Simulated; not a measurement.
# CmPd3: the cost of one run

Method: DFT revPBE + D4 with U = 4 eV on Cm 5f, scalar-relativistic, plane waves, PAW.

16 further runs of the same task are left out: 1 that didn't finish, 15 set aside as unsound or not needed.

## 1. The system as given

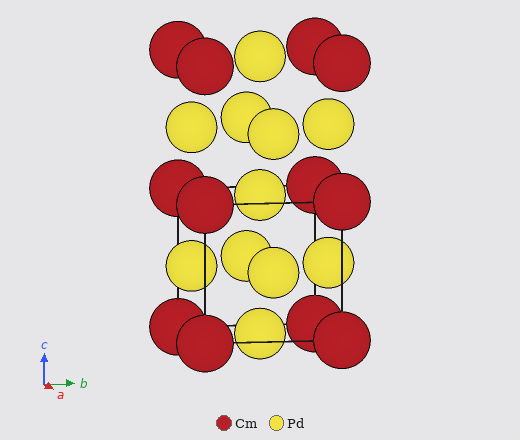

The starting structure, seen slightly off an axis (curium red, palladium yellow). 1×1×2 cells are drawn. Atoms on the faces are drawn again on the opposite ones.

As a file:

```xyz
4
Lattice="4.1470 0.0000 0.0000 0.0000 4.1470 0.0000 0.0000 0.0000 4.1470" Properties=species:S:1:pos:R:3 pbc="T T T"
Cm    0.0000    0.0000    0.0000
Pd    0.0000    2.0735    2.0735
Pd    2.0735    2.0735    0.0000
Pd    2.0735    0.0000    2.0735
```

An earlier run on this cell at PBE+U (U_eff = 4 eV on Cm 5f) gave 3.42 GPa at 17.830 Å³/atom (8×8×8 mesh), no gap, moments in the atoms' spheres Cm 6.79 μB. The cell is compressed at this level.

## 2. At the given cell

The input, input.yaml:

```yaml
crystal:
  lattice:
    - [4.1469983617, 0.0, 0.0]
    - [0.0, 4.1469983617, 0.0]
    - [0.0, 0.0, 4.1469983617]
  atoms:
    - { symbol: Cm, position: [0.0, 0.0, 0.0], spin: 7.47 }
    - { symbol: Pd, position: [0.0, 0.5, 0.5] }
    - { symbol: Pd, position: [0.5, 0.5, 0.0] }
    - { symbol: Pd, position: [0.5, 0.0, 0.5] }
basis:
  ecutwfc: 420
  ecutrho_ratio: 4
kpoints:
  mp_grid: { grid: [8, 8, 8] }
hamiltonian:
  xc: revpbe
  dispersion: d4
  hubbard: { sites: [{ species: Cm, l: f, u_eff: 4.0 }] }
scf:
  occupations: { method: gaussian, width: 0.05 }
  lower_state_search: "off"
output:
  forces: true
  stress: true
  eigenvalues: true
  populations: true
  hubbard: { sites: [{ species: Cm, l: f }] }
magnetization:
  spin_polarized: true
checkpoint:
  read: start.run
  write: ck
  compress: false
  write_wavefunctions: false
  write_every: 100000
```

start.run holds the state of a PBE+U run on this cell.

Launch:

```
> dft run input.yaml --threads 4 --pin off --max-ram 6144MiB --backend cpu --events-out ev --progress --plain --runs-dir out
```

Q: Estimate wall time and peak memory on 4 threads of Arm Neoverse V1, shared host.

About 5 s, with a peak of 0.59 GiB.
